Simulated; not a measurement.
**Is Zr2W in the C11b ordering a stable metal?**

Question: is the lattice of Zr2W in the C11b ordering stable, and if so, what are its coupling constant and resistivity?

Program: an electronic-structure code. Level of theory: DFT PBEsol, scalar-relativistic, plane waves, PAW. Results are calculated unless marked as measured.

The structure was built from a prototype and need not be the compound's stable phase.

**1. The starting structure**

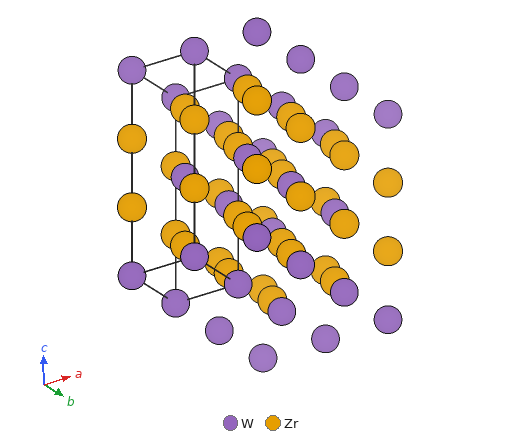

The cell as given, from a free direction (tungsten purple, zirconium orange). 2×3×1 cells are drawn. This picture shows the conventional cell, with its axes. Some periodic images of atoms are drawn too.

Coordinates:

```cif
data_structure
_symmetry_space_group_name_H-M 'P 1'
_symmetry_Int_Tables_number 1
_cell_length_a 3.4625
_cell_length_b 3.4625
_cell_length_c 5.7419
_cell_angle_alpha 72.452
_cell_angle_beta 72.452
_cell_angle_gamma 90.000
_cell_volume 62.27
loop_
_atom_site_label
_atom_site_type_symbol
_atom_site_fract_x
_atom_site_fract_y
_atom_site_fract_z
_atom_site_occupancy
W1 W 0.00000 0.00000 0.00000 1
Zr2 Zr 0.66667 0.66667 0.66667 1
Zr3 Zr 0.33333 0.33333 0.33333 1
```

**2. Rough relaxation**

The start is far from rest, so a relaxation with loose thresholds does the first part.

input.yaml reads:

```yaml
crystal:
  lattice:
    - [3.46249, 0.0, 0.0]
    - [0.0, 3.46249, 0.0]
    - [1.73124, 1.73124, 5.19373]
  atoms:
    - { symbol: W, position: [0.0, 0.0, 0.0] }
    - { symbol: Zr, position: [0.66666667, 0.66666667, 0.66666667] }
    - { symbol: Zr, position: [0.33333333, 0.33333333, 0.33333333] }
kpoints:
  mp_grid: { grid: [6, 6, 6] }
hamiltonian:
  xc: pbesol
scf:
  occupations: { method: gaussian, width: 0.1 }
output:
  forces: true
  stress: true
  eigenvalues: true
relax:
  adjacent_minimum: "off"
  f_tol: 0.05
  max_steps: 80
  cell: { stress_tol: 0.5 }
```

On the command line:

```sh
> dft run input.yaml --threads 4 --pin off --max-ram 8192MiB --backend cpu --events-out ev --progress --plain --runs-dir out
```

Numbers of over 12 decimals in the logs are rounded to 6 here.

The log of the run:

```text
The last accepted step is kept in <dir> (removed where the run ends without a failure and the disk answers)
Engine: dft, x86_64-unknown-linux-gnu
Pseudopotentials: kind: paw
Pseudopotential: W, paw, valence charge 14, recommended cutoff 420 eV (normal), W.paw
Pseudopotential: Zr, paw, valence charge 12, recommended cutoff 420 eV (normal), Zr.paw
Functional definition: PBEsol
  exchange = pbesol_x
  correlation = pbesol_c
Crystal: 3 atoms, lattice volume = 62.267 Å³
Basis set: ecut = 420 eV, 1209 PW (Γ), exchange–correlation on 48×48×80 points (8 copies of the dense FFT grid, shifted against one another)
Bands: 23, of which v1, the nominal top of the filled ones, is band 19 counted from 1 (18 counted from 0)
Symmetry: 16 space group operations
Space group: I4/mmm (ITA 139), of the structure as read, at distance tolerance 4.0e-5 Å
k-points: 30 of 216
Non-local potential: W, projectors of the file, l = 0: 3, l = 1: 2, l = 2: 2, l = 3: 1
Non-local potential: Zr, projectors of the file, l = 0: 3, l = 1: 2, l = 2: 2, l = 3: 2
PAW form: soft (Blöchl's): semilocal exchange-correlation on the pseudo side does not see the compensation charge
PAW frozen core: W, regenerated for the run's functional, and the local potential with it (the file was generated under x = pbe(κ = 0.804, μ = 0.219515), c = pbe(β = 0.066725))
PAW frozen core: Zr, regenerated for the run's functional, and the local potential with it (the file was generated under x = pbe(κ = 0.804, μ = 0.219515), c = pbe(β = 0.066725))
PAW one-centre angular grid: W, 590 points (default); XC on 64 Gauss nodes
PAW one-centre angular grid: Zr, 590 points (default); XC on 64 Gauss nodes
Initial density: superposition of atomic densities (neutral atoms: chi_scale 0, normalization atom), corrected by the library's trained network
Initial wavefunctions: pseudopotential atomic-orbital guess
Functional: x = pbesol(κ = 0.804, μ = 0.123457), c = pbesol(β = 0.046)
SCF iter   1: F=—  HF=-18512.948587 eV  |F-HF|=—  |Δ(HF+E_count)|=         —  Δρ=6.84e-3  dr2=7.29e-2  ethr=1.77e-3  ⟨swp⟩=4.1  Hψ=2477  notcnv=0
preconditioner: auto → Kerker (q_TF=auto, 2.513 Å⁻¹)  [metal: Δε(μ)=0.028 eV  Ē_g=3.249 eV  σ=0.100 eV  W_gap=0.16  n_scr=12 (ndim 8)  ℏωp=17.6 eV  f_vac=0.000  D(μ)=5.78/eV (n_scr^D=62)]
SCF iter   2: F=—  HF=-18512.942161 eV  |F-HF|=—  |Δ(HF+E_count)|=   6.43e-3  Δρ=3.51e-3  dr2=1.63e-2  ethr=1.92e-4  ⟨swp⟩=1.0  Hψ=930  notcnv=0
SCF iter   3: F=—  HF=-18512.939569 eV  |F-HF|=—  |Δ(HF+E_count)|=   2.59e-3  Δρ=6.11e-4  dr2=3.11e-4  ethr=4.28e-5  ⟨swp⟩=2.5  Hψ=1007  notcnv=0
SCF iter   4: F=—  HF=-18512.939496 eV  |F-HF|=—  |Δ(HF+E_count)|=   7.28e-5  Δρ=8.69e-5  dr2=4.67e-6  ethr=8.18e-7  ⟨swp⟩=2.0  Hψ=895  notcnv=0
SCF iter   5: F=—  HF=-18512.939497 eV  |F-HF|=—  |Δ(HF+E_count)|=   2.30e-7  Δρ=1.63e-5  dr2=1.35e-7  ethr=1.23e-8  ⟨swp⟩=2.3  Hψ=1158  notcnv=0
SCF iter   6: F=-18512.939497 eV  HF=-18512.939497 eV  |F-HF|=2.52e-9  |Δ(HF+E_count)|=   1.60e-8  Δρ=3.21e-6  dr2=7.02e-9  ethr=2.63e-10  ⟨swp⟩=5.1  Hψ=2711  notcnv=0
SCF 1 converged in 6 iterations: F = -18512.939497 eV  dr2 = 7.02e-9
  greatest PAW one-centre occupation: 1.000 electrons in one spin orbital (limit 2), on the W atom at site 0 (counted from 0), in its partial waves of l = 0
relax step   1: F+E_penalty+E_count = -18512.93949663 eV  Δ(F+E_penalty+E_count) = +0.000e0 eV  max|allowed force component| = 2.123e0 eV/Å  Δτ_max = 0.0000 Å  P = -10.771 GPa  Ω = 62.267 Å³  (6 SCF iters, dr2 threshold 1.00e-7 eV, accepted)
Crystal: 3 atoms, lattice volume = 57.267 Å³
Basis set: ecut = 420 eV, 1109 PW (Γ), exchange–correlation on 48×48×80 points (8 copies of the dense FFT grid, shifted against one another)
Initial density: handed on by an earlier stage of this run
Initial wavefunctions: those handed on with the density
SCF iter   1: F=—  HF=-18513.893877 eV  |F-HF|=—  |Δ(HF+E_count)|=         —  Δρ=4.29e-2  dr2=4.47e0  ethr=3.10e-3  ⟨swp⟩=6.7  Hψ=3523  notcnv=0
preconditioner: auto → Kerker (q_TF=auto, 2.548 Å⁻¹)  [metal: Δε(μ)=0.028 eV  Ē_g=3.764 eV  σ=0.100 eV  W_gap=0.16  n_scr=12 (ndim 8)  ℏωp=18.4 eV  f_vac=0.000  D(μ)=4.34/eV (n_scr^D=48)]
SCF iter   2: F=—  HF=-18513.489041 eV  |F-HF|=—  |Δ(HF+E_count)|=   4.05e-1  Δρ=1.93e-2  dr2=1.02e0  ethr=3.10e-3  ⟨swp⟩=2.0  Hψ=1034  notcnv=0
SCF iter   3: F=—  HF=-18513.351229 eV  |F-HF|=—  |Δ(HF+E_count)|=   1.38e-1  Δρ=2.80e-3  dr2=9.27e-3  ethr=2.69e-3  ⟨swp⟩=2.1  Hψ=979  notcnv=0
SCF iter   4: F=—  HF=-18513.348411 eV  |F-HF|=—  |Δ(HF+E_count)|=   2.82e-3  Δρ=5.74e-4  dr2=4.14e-4  ethr=2.44e-5  ⟨swp⟩=2.0  Hψ=1054  notcnv=0
SCF iter   5: F=—  HF=-18513.348306 eV  |F-HF|=—  |Δ(HF+E_count)|=   1.05e-4  Δρ=1.40e-4  dr2=1.21e-5  ethr=1.09e-6  ⟨swp⟩=2.0  Hψ=939  notcnv=0
SCF iter   6: F=—  HF=-18513.348296 eV  |F-HF|=—  |Δ(HF+E_count)|=   9.96e-6  Δρ=2.88e-5  dr2=4.70e-7  ethr=3.18e-8  ⟨swp⟩=2.2  Hψ=1072  notcnv=0
SCF iter   7: F=-18513.348296 eV  HF=-18513.348296 eV  |F-HF|=8.44e-9  |Δ(HF+E_count)|=   9.24e-8  Δρ=4.72e-6  dr2=1.55e-8  ethr=7.89e-10  ⟨swp⟩=5.4  Hψ=3110  notcnv=0
SCF 2 converged in 7 iterations: F = -18513.348296 eV  dr2 = 1.55e-8
relax step   2: F+E_penalty+E_count = -18513.34829575 eV  Δ(F+E_penalty+E_count) = -4.088e-1 eV  max|allowed force component| = 9.567e-1 eV/Å  Δτ_max = 0.1950 Å  P = +5.432 GPa  Ω = 57.267 Å³  energy of the carried Pulay correction = +7.934e-4 eV  (7 SCF iters, dr2 threshold 3.00e-7 eV, accepted)
Crystal: 3 atoms, lattice volume = 59.106 Å³
Basis set: ecut = 420 eV, 1173 PW (Γ), exchange–correlation on 48×48×80 points (8 copies of the dense FFT grid, shifted against one another)
iter 1 solved again at ethr=1.23e-3 eV; its pass at ethr=3.10e-3 eV (dr2=4.69e-1 eV) is discarded
SCF iter   1: F=—  HF=-18513.464664 eV  |F-HF|=—  |Δ(HF+E_count)|=         —  Δρ=1.33e-2  dr2=4.67e-1  ethr=1.23e-3  ⟨swp⟩=1.0  Hψ=4025  notcnv=0
preconditioner: auto → Kerker (q_TF=auto, 2.535 Å⁻¹)  [metal: Δε(μ)=0.014 eV  Ē_g=3.465 eV  σ=0.100 eV  W_gap=0.08  n_scr=12 (ndim 8)  ℏωp=18.1 eV  f_vac=0.000  D(μ)=6.07/eV (n_scr^D=78)]
SCF iter   2: F=—  HF=-18513.420568 eV  |F-HF|=—  |Δ(HF+E_count)|=   4.41e-2  Δρ=5.04e-3  dr2=3.05e-2  ethr=1.23e-3  ⟨swp⟩=2.1  Hψ=944  notcnv=0
SCF iter   3: F=—  HF=-18513.415099 eV  |F-HF|=—  |Δ(HF+E_count)|=   5.47e-3  Δρ=2.73e-3  dr2=1.08e-2  ethr=8.03e-5  ⟨swp⟩=1.2  Hψ=712  notcnv=0
SCF iter   4: F=—  HF=-18513.412721 eV  |F-HF|=—  |Δ(HF+E_count)|=   2.38e-3  Δρ=1.23e-3  dr2=2.07e-3  ethr=2.83e-5  ⟨swp⟩=1.8  Hψ=776  notcnv=0
SCF iter   5: F=—  HF=-18513.412177 eV  |F-HF|=—  |Δ(HF+E_count)|=   5.44e-4  Δρ=2.59e-4  dr2=9.65e-5  ethr=5.46e-6  ⟨swp⟩=2.0  Hψ=877  notcnv=0
SCF iter   6: F=—  HF=-18513.412149 eV  |F-HF|=—  |Δ(HF+E_count)|=   2.80e-5  Δρ=3.36e-5  dr2=1.47e-6  ethr=2.54e-7  ⟨swp⟩=2.0  Hψ=906  notcnv=0
SCF iter   7: F=-18513.412148 eV  HF=-18513.412148 eV  |F-HF|=2.74e-9  |Δ(HF+E_count)|=   3.63e-7  Δρ=2.08e-6  dr2=4.26e-9  ethr=7.89e-10  ⟨swp⟩=6.2  Hψ=3203  notcnv=0
SCF 3 converged in 7 iterations: F = -18513.412148 eV  dr2 = 4.26e-9
relax step   3: F+E_penalty+E_count = -18513.41214819 eV  Δ(F+E_penalty+E_count) = -6.385e-2 eV  max|allowed force component| = 1.604e-1 eV/Å  Δτ_max = 0.0501 Å  P = -1.481 GPa  Ω = 59.106 Å³  energy of the carried Pulay correction = +4.939e-4 eV  (7 SCF iters, dr2 threshold 3.00e-7 eV, accepted)
[...]
relax step   4: F+E_penalty+E_count = -18513.41580066 eV  Δ(F+E_penalty+E_count) = -3.652e-3 eV  max|allowed force component| = 2.917e-2 eV/Å  Δτ_max = 0.0063 Å  P = -0.070 GPa  Ω = 58.608 Å³  energy of the carried Pulay correction = +5.741e-4 eV  (6 SCF iters, dr2 threshold 3.00e-7 eV, accepted)
Initial wavefunctions: pseudopotential atomic-orbital guess (no wavefunctions were taken with the density)
iter 1 solved again at ethr=2.39e-8 eV; its pass at ethr=3.10e-3 eV (dr2=9.07e-6 eV) is discarded
SCF iter   1: F=—  HF=-18513.415235 eV  |F-HF|=—  |Δ(HF+E_count)|=         —  Δρ=8.46e-5  dr2=5.55e-7  ethr=2.39e-8  ⟨swp⟩=3.4  Hψ=4655  notcnv=0
preconditioner: auto → Kerker (q_TF=auto, 2.538 Å⁻¹)  [metal: Δε(μ)=0.008 eV  Ē_g=3.534 eV  σ=0.100 eV  W_gap=0.04  n_scr=12 (ndim 8)  ℏωp=18.1 eV  f_vac=0.000  D(μ)=6.44/eV (n_scr^D=86)]
SCF iter   2: F=—  HF=-18513.415233 eV  |F-HF|=—  |Δ(HF+E_count)|=   2.12e-6  Δρ=4.46e-5  dr2=1.51e-7  ethr=1.46e-9  ⟨swp⟩=1.4  Hψ=843  notcnv=0
iter 3 did not close the SCF: its close was put off for the readings that it lacked (scf_convergence_deferred on its scf_iter line)
SCF iter   3: F=-18513.415233 eV  HF=-18513.415233 eV  |F-HF|=7.20e-10  |Δ(HF+E_count)|=   6.13e-8  Δρ=1.99e-6  dr2=1.42e-9  ethr=3.96e-10  ⟨swp⟩=2.0  Hψ=893  notcnv=0
iter 4 did not close the SCF: its close was put off for the readings that it lacked (scf_convergence_deferred on its scf_iter line)
SCF iter   4: F=-18513.415233 eV  HF=-18513.415233 eV  |F-HF|=4.37e-11  |Δ(HF+E_count)|=  1.46e-11  Δρ=2.41e-7  dr2=5.99e-11  ethr=3.74e-12  ⟨swp⟩=2.0  Hψ=880  notcnv=0
iter 5 did not close the SCF: its close was put off for the readings that it lacked (scf_convergence_deferred on its scf_iter line)
SCF iter   5: F=-18513.415233 eV  HF=-18513.415233 eV  |F-HF|=0.00e0  |Δ(HF+E_count)|=  7.28e-12  Δρ=8.18e-8  dr2=5.04e-12  ethr=1.00e-12  ⟨swp⟩=1.0  Hψ=690  notcnv=0
iter 6 did not close the SCF: its close was put off for the readings that it lacked (scf_convergence_deferred on its scf_iter line)
SCF iter   6: F=-18513.415233 eV  HF=-18513.415233 eV  |F-HF|=3.64e-12  |Δ(HF+E_count)|=    0.00e0  Δρ=3.58e-8  dr2=6.93e-13  ethr=1.00e-12  ⟨swp⟩=1.0  Hψ=690  notcnv=0
SCF iter   7: F=-18513.415233 eV  HF=-18513.415233 eV  |F-HF|=0.00e0  |Δ(HF+E_count)|=    0.00e0  Δρ=7.77e-9  dr2=2.94e-14  ethr=1.00e-12  ⟨swp⟩=1.0  Hψ=1500  notcnv=0
SCF 5 converged in 7 iterations: F = -18513.415233 eV  dr2 = 2.94e-14
relax step   5: F+E_penalty+E_count = -18513.41523299 eV  Δ(F+E_penalty+E_count) = +5.677e-4 eV  max|allowed force component| = 2.914e-2 eV/Å  Δτ_max = 0.0000 Å  P = -0.071 GPa  Ω = 58.608 Å³  stress off target by 1.96e-1 GPa  SCF on the basis re-selected at this cell (its energy is not comparable with the rows above)  (7 SCF iters)
basis re-selected at this cell: Δ(F+E_penalty+E_count) = +5.677e-4 eV, ΔP = -0.001 GPa vs the last step (what re-selecting the basis moved, of the pressure what is left beyond the Pulay correction that the steps carried, after the strain that the cell walked since its last selection, with what the two solves' SCF thresholds leave and, on support functions, any second-order correction that the steps lacked; it is no m [...]
SCF converged after 7 iterations
Free energy (F): -18513.415233 eV
Harris-Foulkes:  -18513.415233 eV  (|F-HF|=0.00e0)
Internal energy: -18513.383025 eV  (E = F + TS)
E sigma→0 (E₀):  -18513.399129 eV
Entropy (-TS):   -0.032208 eV (-10.736 meV/atom)
Fermi energy:    16.697602 eV
--- Per-component energies (eV) ---
  E_band       = -264.884333
  E_kinetic    = 1120.410343
  E_local      = -1925.708413  (includes V_loc(G=0)·N_el)
  E_nonlocal   = 169.939488
  E_hartree    = 641.099541
  E_xc         = -586.747924
  E_vxc        = -620.285241  (∫ρ·V_xc dr)
  E_paw        = -14237.197524  (= ΣΔE_a)
  E_vpaw       = -291.439575  (= ΣTr[D̂ρ^β])
  E_aug_tail   = -0.000016  (compensation charges beyond the density's cutoff)
  E_ewald      = -3695.731752
  E_core_change = 0.553233  (= ΣΔE_core)
  E_smearing   = -0.032208  (= −TS)
  E_closure    = 0.000000  (closes the sum)
  Σ components = -18513.415233   (vs F -18513.415233, Δ=0.00e0)
--- Forces (eV/Å), atoms counted from 1 ---
  atom   1  W      0.00000000    -0.00000000     0.00000000
  atom   2  Zr    -0.00000001    -0.00000001     0.02914227
  atom   3  Zr     0.00000001     0.00000001    -0.02914227
  max |Σ_I F_I| component: 3.47e-18 eV/Å
--- Stress (GPa, compression-positive) ---
       -0.009205      -0.000000       0.000000
       -0.000000      -0.009205       0.000000
        0.000000       0.000000      -0.195618
  P = ⅓ Tr σ = -0.0713 GPa (-0.713 kbar)
--- Band table (eV; the first three rows and the last of 30) ---
  k-point 0: bands = [... 15 lower, 14.5696, 15.3080, 17.0528, 17.1462, 17.1462, 19.3250, 19.3250, 19.4412]
  k-point 1: bands = [... 15 lower, 14.3116, 15.7169, 17.1091, 17.1193, 17.1193, 18.4918, 18.4918, 19.9469]
  k-point 2: bands = [... 15 lower, 13.5523, 16.6300, 17.0697, 17.0697, 17.2371, 17.9400, 17.9400, 18.9828]
  k-point 29: bands = [... 15 lower, 15.2737, 15.5517, 15.6394, 16.0096, 17.5947, 18.4002, 19.5308, 19.8813]
--- Relaxed structure (4 steps of the walk, 4 accepted, 1 SCFs on fresh bases) ---
  F+E_penalty+E_count = -18513.41523299 eV   max|allowed force component| = 2.914e-2 eV/Å   (the final SCF, on the basis selected at the relaxed cell)
  cell:  # Å, volume = 58.6082 Å³
    - [3.372150, -3.906492117143296e-13, 1.6231830162416797e-6]
    - [-3.906492118886653e-13, 3.372150, 1.6231830162329872e-6]
    - [1.686072, 1.686072, 5.154003]
  atoms:
    - { symbol: W, position: [0, 0, 0] }
    - { symbol: Zr, position: [0.652113, 0.652113, 0.695773] }
    - { symbol: Zr, position: [0.347887, 0.347887, 0.304227] }
```

Elapsed: 3.1 s, on 4 threads of Intel Xeon Platinum 8375C at 2.90GHz (Ice Lake), shared host; peak memory 0.46 GiB.

The steps of the relaxation:

| step | energy less that of the first step (eV) | largest force component (eV/Å) | pressure (GPa) | volume (Å³) |
| --- | --- | --- | --- | --- |
| 1 | 0.0000 | 2.1227 | -10.77 | 62.27 |
| 2 | -0.4088 | 0.9567 | 5.43 | 57.27 |
| 3 | -0.4727 | 0.1604 | -1.48 | 59.11 |
| 4 | -0.4763 | 0.0292 | -0.07 | 58.61 |
| 5* | -0.4757 | 0.0291 | -0.07 | 58.61 |

Relaxation steps marked * repeat the geometry before them on a plane-wave basis chosen anew for their cell, so energy and pressure can jump there.

The run keeps the 16 symmetry operations that it works with, so distortions that break them were not tested.

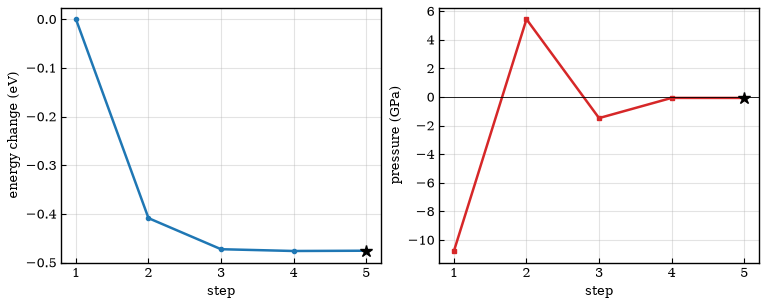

Energy and pressure along the relaxation. Stars mark steps on a basis chosen anew.

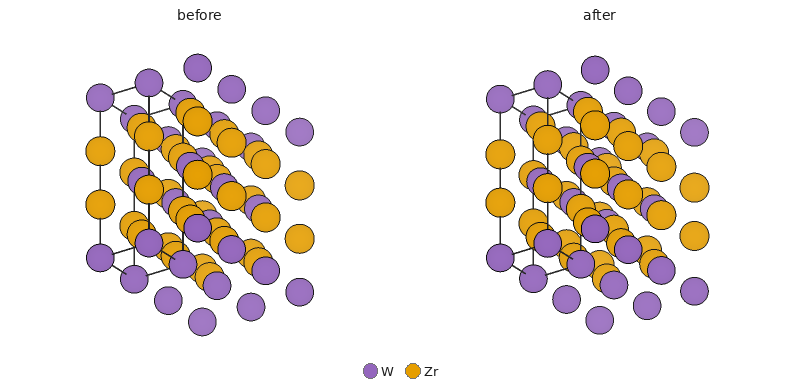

The structure before and after the relaxation, drawn at the same scale.

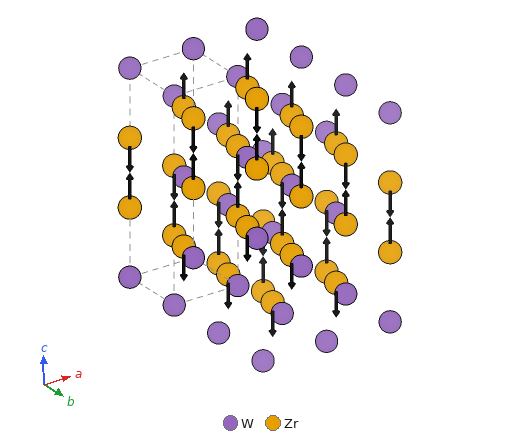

Displacements in the relaxation, exaggerated, measured against the changing cell; the longest in the cell stands for 0.15 Å. 2×3×1 conventional cells are drawn. Some periodic images of atoms are drawn too.

| conventional cell, symmetrised | before | after | change |
| --- | --- | --- | --- |
| a (Å) | 3.462 | 3.372 | -2.6 % |
| b (Å) | 3.462 | 3.372 | -2.6 % |
| c (Å) | 10.387 | 10.308 | -0.8 % |
| volume (Å³/atom) | 20.76 | 19.54 | -5.9 % |

The atoms that moved most (Å, as changes of fractional coordinates times the final cell):

| atom | dx | dy | dz | length |
| --- | --- | --- | --- | --- |
| Zr2 | 0.000 | 0.000 | 0.150 | 0.150 |
| Zr3 | 0.000 | 0.000 | -0.150 | 0.150 |

The relaxed structure:

```xyz
3
Lattice="3.3721 0.0000 0.0000 0.0000 3.3721 0.0000 1.6861 1.6861 5.1540" Properties=species:S:1:pos:R:3 pbc="T T T"
W     0.0000    0.0000    0.0000
Zr    3.3721    3.3721    3.5860
Zr    1.6861    1.6861    1.5680
```

This step gave:

- pressure: -0.07134 GPa
- volume per atom: 19.54 Å³
- metallic on mesh: yes
- gap on the k-mesh: 0 eV

The largest force is now 0.029 eV/Å and the largest stress component 0.20 GPa.

[end of part 1 of 3]

[Logs are printed without paths, hosts, clocks, repeated set-up lines and the standing remarks that a program may print on its own settings, such as how far it seeks lower states.]

[Hosts, paths, dates, database ids (printed as entryN), source tags and the programs' standing remarks are cut or masked in the printed files.]
